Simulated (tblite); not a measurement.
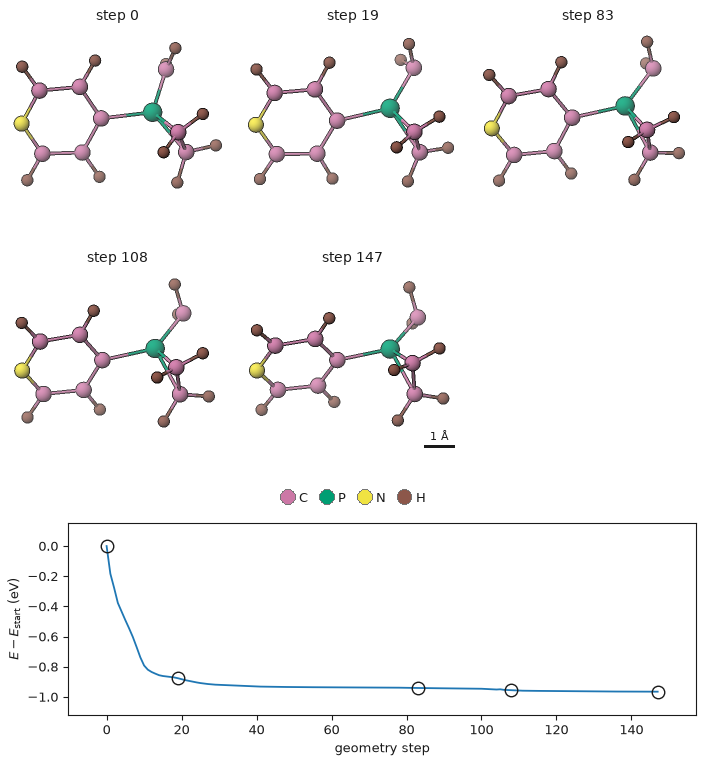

Frames of a relaxation of C$_{8}$H$_{10}$NP, marked on the history of the run. The picture is a ball-and-stick view, seen face on.

The calculation used tblite, GFN2-xTB geometry optimisation, gas phase. 

Q: Describe the path.

A: After 147 geometry steps the energy has fallen by 0.965 eV. An H atom moves most after the best rigid fit: 1.04 Å. By element the largest moves are H 1.04 Å, C 0.78 Å, P 0.20 Å, N 0.17 Å. Among the contacts that change: C–P 1.621 → 1.721 Å, C–P 1.774 → 1.859 Å, C–H 1.128 → 1.081 Å, C–P 1.779 → 1.807 Å. Among the angles between lasting bonds that change: C–P–C 113.9° → 136.8°, C–P–C 123.1° → 104.4°, H–C–H 124.5° → 109.1°. Among other motions, torsion angles change about C–P by about 40°. The run took 1 s on 1 thread of Intel(R) Xeon(R) 6975P-C (shared host). From step 0 to 19: a C atom moves most (0.44 Å), energy −0.876 eV. From step 19 to 83: an H atom moves most (0.40 Å), energy −0.065 eV. From step 83 to 108: an H atom moves most (0.42 Å), energy −0.015 eV. From step 108 to 147: H atoms move most (0.41 Å), energy −0.010 eV.

```csv
step,"E − E(0), eV"
0,0.0000
1,-0.1834
2,-0.2768
3,-0.3771
4,-0.4343
5,-0.4912
6,-0.5455
7,-0.6029
8,-0.6693
9,-0.7378
10,-0.7918
17,-0.8671
24,-0.9038
32,-0.9220
39,-0.9301
46,-0.9336
53,-0.9352
60,-0.9366
68,-0.9374
75,-0.9382
82,-0.9403
89,-0.9426
97,-0.9441
104,-0.9509
111,-0.9588
118,-0.9608
125,-0.9624
133,-0.9641
140,-0.9647
147,-0.9652
```
